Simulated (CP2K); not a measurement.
# Core excitations of cyanoacetylene at the N K edge

Cyanoacetylene (C₃HN) as a free molecule: its N 1s excitations, computed by linear-response time-dependent DFT in CP2K (PBE with 45 % exact exchange, aug-cc-pVTZ basis) at a relaxed geometry; the core level is corrected by the GW2X method. Each line is drawn as a Gaussian of 0.4 eV full width. The dashed line marks the ionisation threshold.

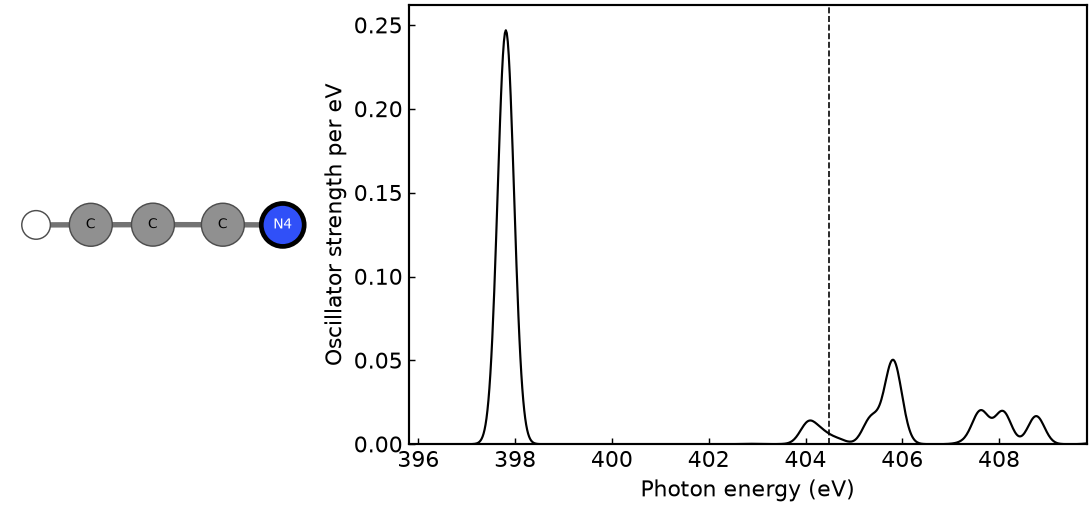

The first maximum lies at 397.8 eV, 6.7 eV below the threshold at 404.5 eV. N 1s lines computed in this way usually lie within about 1 eV of measured ones; vibrations are left out. Lines above the threshold stand for a continuum and depend on the basis set.

Run time: 23 s on 2 threads of Arm Neoverse V2, shared host (CP2K, core-level spectrum, PBEh(45%), all-electron, C3HN, 5 atoms, basis aug-cc-pVTZ).
